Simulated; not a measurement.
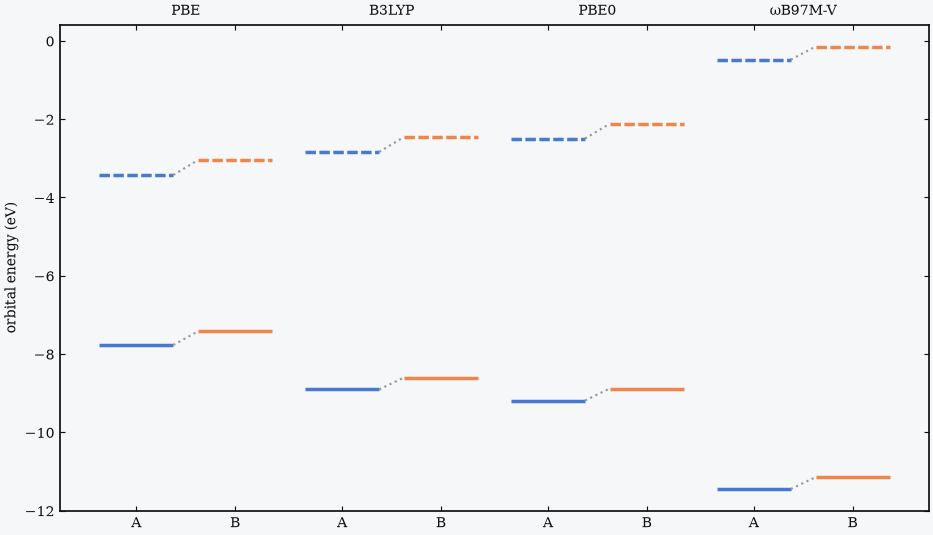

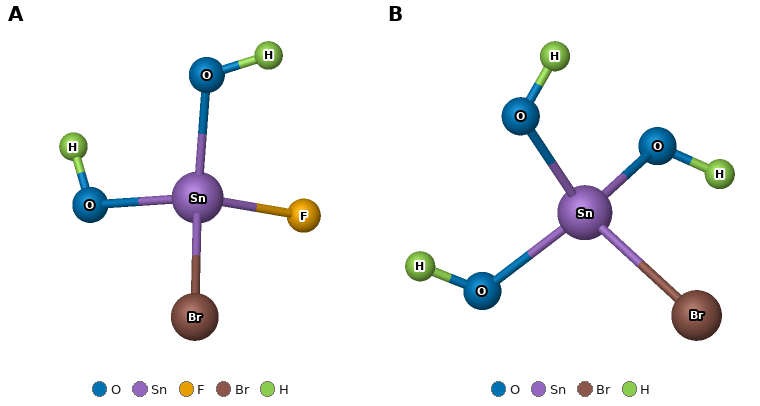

One change: A, SnH₂O₂BrF (SMILES [OH][Sn]([OH])([F])[Br]), becomes B, SnH₃O₃Br (SMILES [OH][Sn]([OH])([OH])[Br]). F on Sn is replaced by OH. HOMO (solid) and LUMO (dashed) computed in def2-TZVPP at PBE0-D4/def2-TZVP geometries, both minima by their frequencies, gas phase.

Q: What does the change do to HOMO and LUMO?

A: PBE: the HOMO rises by 0.35 eV, the LUMO rises by 0.38 eV, and the separation goes from 4.35 to 4.38 eV. B3LYP: the HOMO rises by 0.31 eV, the LUMO rises by 0.38 eV, and the separation goes from 6.07 to 6.14 eV. PBE0: the HOMO rises by 0.31 eV, the LUMO rises by 0.38 eV, and the separation goes from 6.69 to 6.76 eV. ωB97M-V: the HOMO rises by 0.30 eV, the LUMO rises by 0.33 eV, and the separation goes from 10.97 to 11.00 eV.

Q: Do the functionals agree on the effect?

A: They agree on the direction for both levels; the HOMO shift lies between 0.30 and 0.35 eV and the LUMO shift between 0.33 and 0.38 eV, while the separations themselves differ by up to 6.6 eV between functionals.

Known limits of this run: core potentials past krypton; spin-orbit coupling is left out, and with Sn it can shift these values.
